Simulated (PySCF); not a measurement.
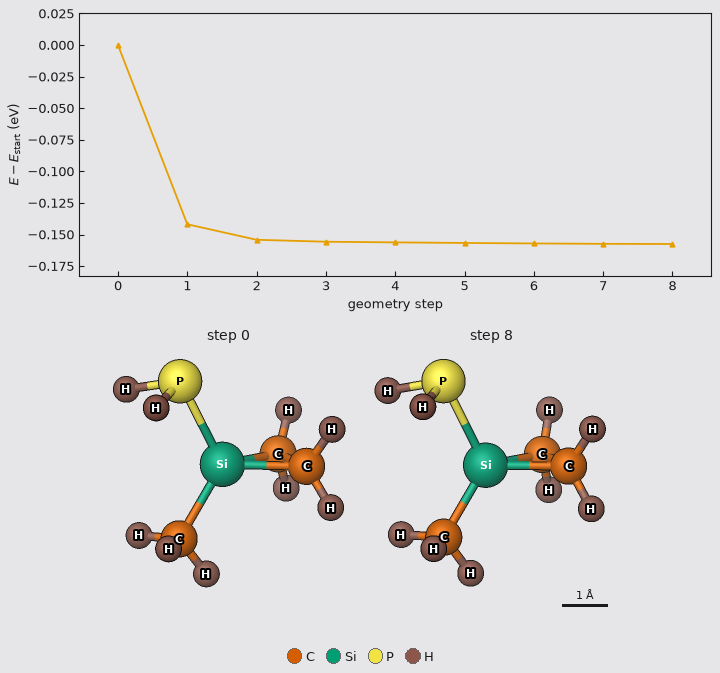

First and last geometry of a relaxation of C$_{3}$H$_{9}$PSi, with the history of the run. The picture is a ball-and-stick view, seen at a tilt.

The start comes from GFN2-xTB. Its atoms were then displaced at random by about 0.01 Å.

Computed with PySCF, PBE0-D3(BJ)/def2-SVP geometry optimisation, gas phase. 

**What do the curves and the structures tell?**

It converged. The largest move after the best rigid fit is that of an H atom, 0.10 Å. Largest moves by element: H 0.10 Å, C 0.05 Å, P 0.05 Å, Si 0.03 Å. Among the contacts that change: C–Si 1.936 → 1.872 Å, H–P 1.382 → 1.430 Å, C–H 1.058 → 1.101 Å, C–Si 1.889 → 1.862 Å. Among the angles between lasting bonds that change: Si–C–H 123.0° → 119.6°, H–C–H 108.9° → 112.2°, Si–C–H 121.7° → 118.7°. The energy falls by 0.158 eV in 8 geometry steps.

Timing: the PBE0-D3(BJ)/def2-SVP geometry optimisation behind this (14 atoms in its input) took 49 s (wall time) on one thread of Arm Neoverse V1, with a peak memory of 0.49 GiB. The host was shared with other jobs, which can slow a run.
